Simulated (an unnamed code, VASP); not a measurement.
# CdS (CdS(110)) in two plane-wave programs, part 3 of 3

Wanted: the spread between two codes on one cell, functional and k mesh. Of the first pair: The structure shown is the end of the VASP relaxation below. Valence electrons are named where the data sets of a main pair hold unlike numbers.

VASP 6.6.1 and the unnamed code.

So far: The starting structure; VASP: relaxation, PBE; the unnamed code: single point, PBE; Side by side; VASP: band structure, PBE.

## (6) the unnamed code: band structure, PBE

Level of this step: the unnamed code beside VASP: Kohn-Sham DFT, plane waves, PBE (unnamed code).

The same cell, functional, mesh and smearing now go to the unnamed code, which takes its cutoff from its data sets.

Contents of input.yaml:

```yaml
crystal:
  lattice:
    - [4.1893536146, 0.0, 0.0]
    - [0.0, 5.9246406994, 0.0]
    - [0.0, 0.0, 32.7574144586]
  atoms:
    - { symbol: Cd, position: [0.0, 0.0513004984, 0.2567694701] }
    - { symbol: Cd, position: [0.5, 0.4861978986, 0.3034683919] }
    - { symbol: Cd, position: [0.0, 0.9926798547, 0.3724987139] }
    - { symbol: Cd, position: [0.5, 0.4927558921, 0.4346811994] }
    - { symbol: Cd, position: [0.0, 0.9978906528, 0.5] }
    - { symbol: Cd, position: [0.5, 0.4927558921, 0.5653188006] }
    - { symbol: Cd, position: [0.0, 0.9926798547, 0.6275012861] }
    - { symbol: Cd, position: [0.5, 0.4861978986, 0.6965316081] }
    - { symbol: Cd, position: [0.0, 0.0513004984, 0.7432305299] }
    - { symbol: S, position: [0.0, 0.7370426788, 0.3083382243] }
    - { symbol: S, position: [0.5, 0.2525223202, 0.2382930285] }
    - { symbol: S, position: [0.0, 0.7443419135, 0.4362352433] }
    - { symbol: S, position: [0.5, 0.2449591035, 0.3702608034] }
    - { symbol: S, position: [0.0, 0.7443419135, 0.5637647567] }
    - { symbol: S, position: [0.5, 0.2485090278, 0.5] }
    - { symbol: S, position: [0.0, 0.7370426788, 0.6916617757] }
    - { symbol: S, position: [0.5, 0.2449591035, 0.6297391966] }
    - { symbol: S, position: [0.5, 0.2525223202, 0.7617069715] }
hamiltonian:
  xc: pbe
  pseudopotentials: { kind: paw }
kpoints:
  mp_grid: { grid: [6, 4, 1] }
  band_path:
    path:
      - [0.0, 0.0, 0.0]
      - [0.07692, 0.0, 0.0]
      - [0.15385, 0.0, 0.0]
      - [0.26923, 0.0, 0.0]
      - [0.34615, 0.0, 0.0]
      - [0.42308, 0.0, 0.0]
      - [0.5, 0.0, 0.0]
      - [0.5, 0.07692, 0.0]
      - [0.5, 0.19231, 0.0]
      - [0.5, 0.26923, 0.0]
      - [0.5, 0.34615, 0.0]
      - [0.5, 0.46154, 0.0]
      - [0.5, 0.5, 0.0]
      - [0.42308, 0.5, 0.0]
      - [0.30769, 0.5, 0.0]
      - [0.23077, 0.5, 0.0]
      - [0.11538, 0.5, 0.0]
      - [0.03846, 0.5, 0.0]
      - [0.0, 0.5, 0.0]
      - [0.0, 0.38462, 0.0]
      - [0.0, 0.30769, 0.0]
      - [0.0, 0.23077, 0.0]
      - [0.0, 0.11538, 0.0]
      - [0.0, 0.03846, 0.0]
      - [0.03846, 0.03846, 0.0]
      - [0.11538, 0.11538, 0.0]
      - [0.19231, 0.19231, 0.0]
      - [0.30769, 0.30769, 0.0]
      - [0.38462, 0.38462, 0.0]
      - [0.5, 0.5, 0.0]
    npoints: 1
scf:
  occupations: { method: gaussian, width: 0.03 }
  n_extra_bands: 15
efield:
  axis: 3
  dipole_correction: true
  ramp_width: 0.04
output:
  forces: true
  eigenvalues: true
```

Run with:

```console
> dft run input.yaml --threads 8 --pin off --max-ram 18432MiB --backend cpu --events-out ev --progress --plain --runs-dir out
```

Numbers of over 12 decimals in the logs are rounded to 6 here.

The log of the run:

```text
[...]
Crystal: 18 atoms, lattice volume = 813.053 Å³
Basis set: ecut = 420 eV, 15753 PW (Γ), exchange–correlation on 60×80×450 points (8 copies of the dense FFT grid, shifted against one another)
Bands: 132, of which v1, the nominal top of the filled ones, is band 117 counted from 1 (116 counted from 0)
Symmetry: 2 space group operations
[...]
k-point 0: bands = [... 113 lower, 0.9668, 0.9876, 1.0331, 1.0702, 2.3869, 2.9552, 3.6048, 4.2508, ... 11 higher]
  k-point 1: bands = [... 113 lower, 0.8006, 0.8036, 0.8252, 0.8482, 3.2608, 3.4281, 3.7083, 4.0387, ... 11 higher]
  k-point 2: bands = [... 113 lower, 0.4964, 0.5005, 0.6253, 0.6275, 4.0159, 4.0662, 4.0885, 4.2315, ... 11 higher]
  k-point 11: bands = [... 113 lower, 0.2735, 0.3149, 0.4721, 0.5122, 4.0555, 4.1942, 4.3774, 4.8350, ... 11 higher]
[key lines of the parts left out:]
SCF converged after 7 iterations
Free energy (F): -82419.353465 eV
Fermi energy:    1.728556 eV
Dipole field:    D = -0.000001 V/Å  (p = -0.000006 e·Å, saw-weighted, corrected)
Work function:   Φ+ = 5.3212 eV   Φ− = 5.3212 eV
```

The job ended after 63 s (8 threads of Arm Neoverse V2, shared host; peak memory 5.1 GiB).

## (7) Differences

What differs besides the data sets and the points named for the pairs above, as far as they apply: the data sets hold 234 valence electrons in the unnamed code (on its default PAW (the set named soft_2) files) and 162 in VASP. Total energies have different zeros and are not compared.

Compared:

| quantity | unnamed code | VASP | difference |
| --- | --- | --- | --- |
| gap over the path points (eV) | 1.317 | 1.315 | +0.001 |

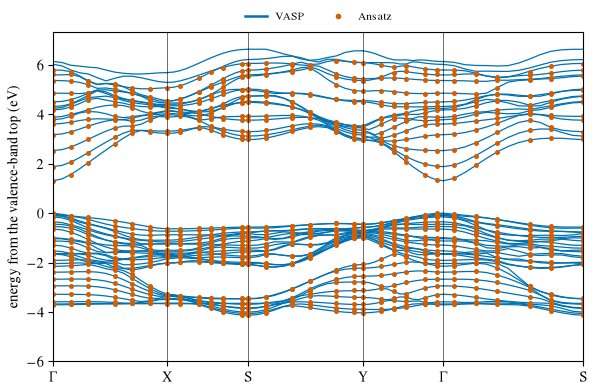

Bands from VASP (lines) and levels from the unnamed code (dots). Dots without a line are higher empty bands that the VASP plot leaves out.

Levels at points of the path, from each program's valence-band top (eV; 4 filled, then empty):

| k (reciprocal lattice) | unnamed code | VASP |
| --- | --- | --- |
| 0.000 0.000 0.000 | -0.10 -0.08 -0.04 0.00 1.32 1.89 2.54 | -0.11 -0.08 -0.04 0.00 1.32 1.89 2.54 |
| 0.077 0.000 0.000 | -0.24 -0.19 -0.12 -0.10 1.57 2.06 2.68 | -0.24 -0.19 -0.12 -0.10 1.57 2.07 2.68 |
| 0.154 0.000 0.000 | -0.45 -0.41 -0.25 -0.17 2.05 2.45 2.99 | -0.45 -0.42 -0.25 -0.18 2.05 2.46 2.99 |
| 0.269 0.000 0.000 | -0.74 -0.69 -0.51 -0.31 2.80 3.07 3.45 | -0.74 -0.69 -0.52 -0.31 2.81 3.07 3.45 |
| 0.346 0.000 0.000 | -1.00 -0.84 -0.62 -0.42 3.25 3.35 3.53 | -1.00 -0.84 -0.62 -0.43 3.25 3.36 3.53 |
| 0.423 0.000 0.000 | -1.09 -0.89 -0.69 -0.55 3.30 3.35 3.77 | -1.10 -0.90 -0.70 -0.56 3.30 3.34 3.77 |
| 0.500 0.000 0.000 | -1.09 -0.87 -0.72 -0.63 3.23 3.32 3.90 | -1.09 -0.87 -0.73 -0.63 3.23 3.32 3.89 |
| 0.500 0.077 0.000 | -1.06 -0.87 -0.72 -0.62 3.29 3.36 3.93 | -1.07 -0.87 -0.73 -0.63 3.28 3.35 3.93 |
| 0.500 0.192 0.000 | -0.96 -0.87 -0.70 -0.61 3.47 3.48 3.76 | -0.96 -0.88 -0.70 -0.62 3.46 3.48 3.76 |
| 0.500 0.269 0.000 | -0.88 -0.88 -0.67 -0.60 3.37 3.50 3.52 | -0.88 -0.88 -0.68 -0.60 3.36 3.49 3.52 |

At this near-relaxed geometry the largest component of a force difference is 46 meV/Å. Among the levels compared at these points, filled levels agree within 7 meV and empty ones within 8 meV. With vacuum in the cell, a pressure given here is an average over mostly empty space and none of the material.

## (8) Outcome

```yaml
difference_in_gap_on_the_k_mesh_single_point_pbe: 0.0013 eV
r_m_s_force_difference_single_point_pbe: 11 meV/Å
largest_difference_of_a_filled_level_at_the_path_points_band_structure_pbe: 7.2 meV
r_m_s_force_difference_band_structure_pbe: 11 meV/Å
```

What this shows: The r.m.s. force difference is 11 meV/Å (band structure, PBE), within the 12 meV/Å picked in this series as the mark of a large difference. The data sets hold unlike numbers of valence electrons (234 in the unnamed code and 162 in VASP), so part of the differences comes from the potentials. Such differences can come from data sets, numerical settings and the points named under the comparisons, not from the functional's error against experiment.

[Lines on the potential files, build, host, timing and source positions are cut from VASP's logs without a mark.]

[Logs are printed without paths, hosts, clocks, repeated set-up lines and the standing remarks that a program may print on its own settings, such as how far it seeks lower states.]

[Hosts, paths, dates, database ids (printed as entryN), source tags and the programs' standing remarks are cut or masked in the printed files.]
